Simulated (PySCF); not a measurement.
Geometry relaxation of C2H6Se

The run: geometry relaxation of C2H6Se. Method and program: PBE0-D3(BJ)/def2-SVPD geometry optimisation, gas phase (PySCF 2.14.0).

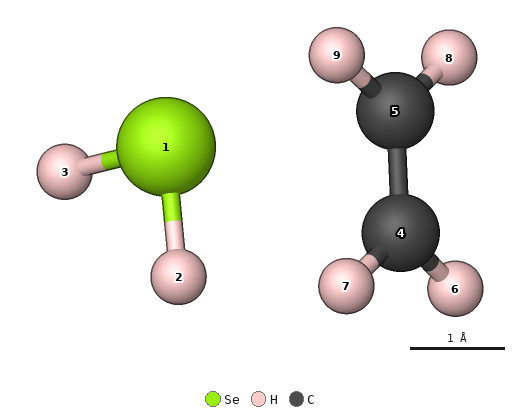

The input geometry (ball-and-stick view, seen at a tilt; atoms are numbered from 1 in the order of the input).

The input:
```
{"job": {"xc": "PBE0", "basis": "def2-SVPD", "d3": "d3bj", "grid": 2, "kind": "geom", "shake": 0.01}, "charge": 0, "multiplicity": 1, "parts": [{"atoms": "0-2", "charge": 0, "multiplicity": 1}, {"atoms": "3-8", "charge": 0, "multiplicity": 1}]}
Se     0.601397    -0.104142     0.147390
H      0.382477    -1.494918     0.317235
H     -0.852740     0.166284     0.250806
C      3.446762    -2.167972     0.015568
C      3.804456    -0.921220    -0.077422
H      3.131333    -2.736084    -0.855240
H      3.369467    -2.690909     0.963640
H      3.885164    -0.395045    -1.017925
H      4.092220    -0.339917     0.822129
```

The first line tells a small driver script what to run in PySCF; the rest is the geometry in Å.

Command:
```bash
OMP_NUM_THREADS=1 python <driver script> task.json out
```

What the program printed:
```
step   0  E = -2480.60288575  max force = 0.040788
step   1  E = -2480.60604497  max force = 0.008157
step   2  E = -2480.60623781  max force = 0.000950
step   3  E = -2480.60624257  max force = 0.000477
step   4  E = -2480.60624583  max force = 0.000232
optimisation converged
```

Trajectory as extended XYZ (Å, eV, eV/Å), 5 frames, from step=0 to step=4:
```
9
Properties=species:S:1:pos:R:3:forces:R:3 step=0 energy=-67500.64269
Se    0.6014   -0.1041    0.1474   -0.1127   1.3093  -0.1332
H     0.3825   -1.4949    0.3172   -0.1459  -1.2609   0.1496
H    -0.8527    0.1663    0.2508    0.1843  -0.0034  -0.0137
C     3.4468   -2.1680    0.0156   -0.8225  -1.8238  -0.0254
C     3.8045   -0.9212   -0.0774    0.9938   2.0974   0.8231
H     3.1313   -2.7361   -0.8552    0.0585  -0.1526  -0.2477
H     3.3695   -2.6909    0.9636    0.0736  -0.0518   0.2761
H     3.8852   -0.3951   -1.0179   -0.0839   0.1440  -0.4069
H     4.0922   -0.3399    0.8221   -0.1454  -0.2581  -0.4219
9
Properties=species:S:1:pos:R:3:forces:R:3 step=1 energy=-67500.72865
Se    0.5533    0.0716    0.1279    0.0897  -0.4195   0.0358
H     0.3539   -1.3907    0.3046    0.0619   0.3855  -0.0464
H    -0.8867    0.3222    0.2362   -0.1536   0.0358   0.0111
C     3.4687   -2.3228    0.0328   -0.0133  -0.0602   0.0497
C     3.8555   -1.0527   -0.0486   -0.0891   0.0048  -0.2467
H     3.1903   -2.8911   -0.8559   -0.0062  -0.0408  -0.0352
H     3.4148   -2.8409    0.9923   -0.0009  -0.0290   0.0135
H     3.8987   -0.5357   -1.0109    0.0305   0.0045   0.0401
H     4.1223   -0.4800    0.8345    0.0812   0.1188   0.1781
9
Properties=species:S:1:pos:R:3:forces:R:3 step=2 energy=-67500.73390
Se    0.5558    0.0622    0.1286   -0.0488   0.0329   0.0000
H     0.3552   -1.3806    0.3037   -0.0001  -0.0222   0.0033
H    -0.8918    0.3227    0.2367    0.0470  -0.0079  -0.0029
C     3.4657   -2.3243    0.0320    0.0113   0.0096  -0.0179
C     3.8493   -1.0514   -0.0531    0.0206   0.0136   0.0483
H     3.1911   -2.9000   -0.8549   -0.0040   0.0022  -0.0037
H     3.4165   -2.8420    0.9929   -0.0037   0.0027  -0.0031
H     3.9044   -0.5274   -1.0100   -0.0125  -0.0249  -0.0083
H     4.1259   -0.4802    0.8367   -0.0096  -0.0060  -0.0158
9
Properties=species:S:1:pos:R:3:forces:R:3 step=3 energy=-67500.73403
Se    0.5539    0.0638    0.1286   -0.0001   0.0155  -0.0027
H     0.3560   -1.3799    0.3038   -0.0002  -0.0123   0.0024
H    -0.8918    0.3220    0.2369   -0.0009  -0.0007   0.0007
C     3.4676   -2.3243    0.0320    0.0016  -0.0010   0.0245
C     3.8512   -1.0513   -0.0494   -0.0038  -0.0086  -0.0205
H     3.1922   -2.8960   -0.8574    0.0026   0.0024   0.0027
H     3.4156   -2.8446    0.9912   -0.0014  -0.0053  -0.0011
H     3.9017   -0.5360   -1.0111    0.0079   0.0224   0.0071
H     4.1268   -0.4763    0.8379   -0.0059  -0.0122  -0.0133
9
Properties=species:S:1:pos:R:3:forces:R:3 step=4 energy=-67500.73412
Se    0.5531    0.0650    0.1285    0.0090  -0.0055  -0.0012
H     0.3568   -1.3796    0.3039    0.0020   0.0064   0.0001
H    -0.8924    0.3216    0.2371   -0.0119   0.0012   0.0015
C     3.4679   -2.3252    0.0324   -0.0020   0.0032  -0.0081
C     3.8513   -1.0522   -0.0511   -0.0019  -0.0001   0.0036
H     3.1925   -2.8970   -0.8568    0.0008  -0.0060   0.0016
H     3.4158   -2.8449    0.9919    0.0010   0.0001  -0.0014
H     3.9030   -0.5326   -1.0105    0.0007  -0.0025  -0.0005
H     4.1257   -0.4788    0.8369    0.0024   0.0033   0.0043
```

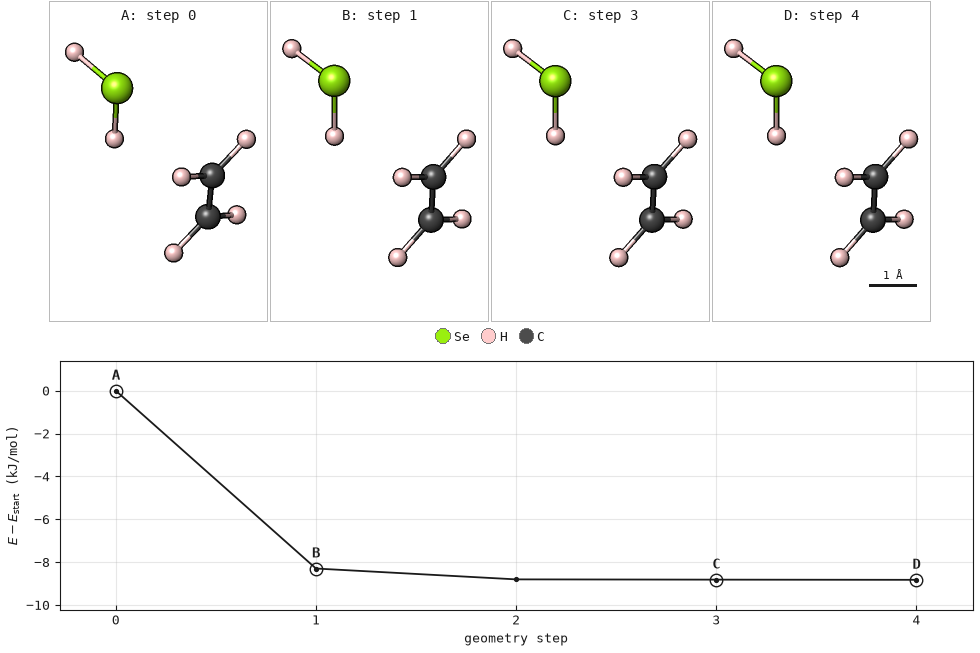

Frames of the relaxation (ball-and-stick view, seen at a tilt) above the curves, on which the letters mark them (steps are counted from 0).

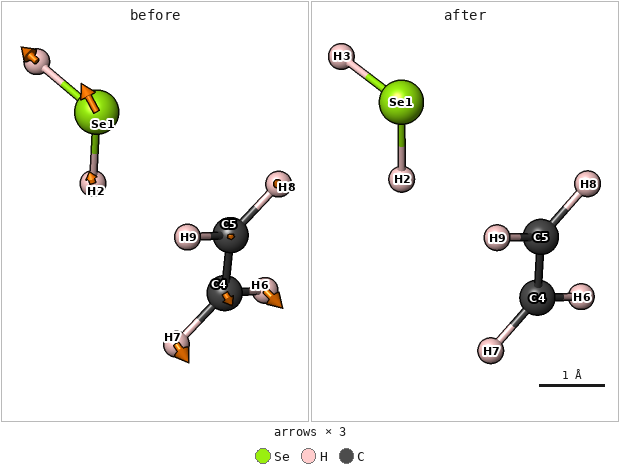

Before (left) and after (right) the relaxation, at one scale (ball-and-stick view, seen at a tilt). The orange arrows give the displacements, magnified 3 times. Over 4 geometry steps the energy falls by 8.82 kJ/mol. Largest force component: 2.1 eV/Å at the start, 0.012 eV/Å at the end. Se1 moves most after the best rigid fit: 0.17 Å. By element the largest moves are Se 0.17 Å, H 0.14 Å, C 0.08 Å. Among the contacts that change: Se1–H2 1.418 → 1.468 Å, C4–C5 1.300 → 1.332 Å, C5–H9 1.109 → 1.092 Å, C5–H8 1.081 → 1.092 Å. (Atoms are counted from 1 in the order of the input.)

Key numbers:

- outcome: converged
- total energy: −2480.606246 hartree
- dipole moment: 0.60 D
- point group: C1
- hardware: 1 CPU thread, shared host
- wall time: 26 s
- peak memory: 0.55 GiB

Hardware: one thread of Arm Neoverse V2. The machine was shared with other jobs.
